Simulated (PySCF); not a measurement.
```xyz
4
charge 0, multiplicity 1
N     0.0273   -0.4259    0.9656
H     0.4186    0.3126    1.5370
H     0.6305   -1.2326    1.0682
H    -0.8683   -0.6712    1.3692
```

Describe the molecule in this file.

Formula NH3. The point group is C3v. Coordination: 1 N trigonal pyramidal.

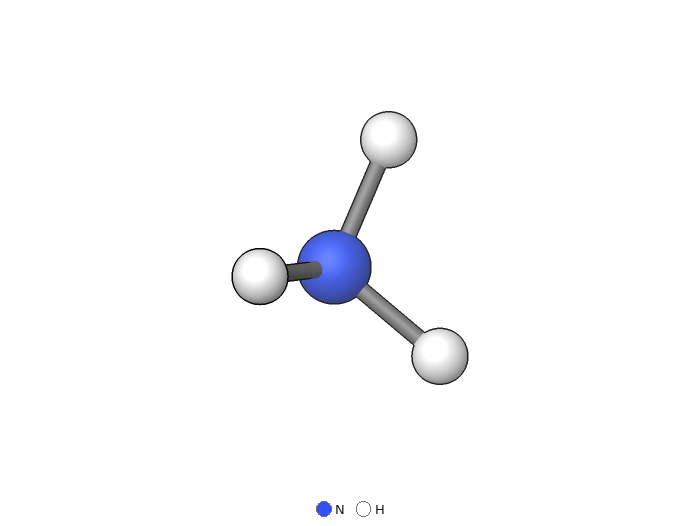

(Drawn from a calculation with PySCF.)

Time and hardware: a run of the PBE0-D4/def2-TZVP vibrational analysis behind this (4 atoms in its input) took 6.1 s of wall time on 4 threads of Arm Neoverse V1. The host was shared with other jobs.
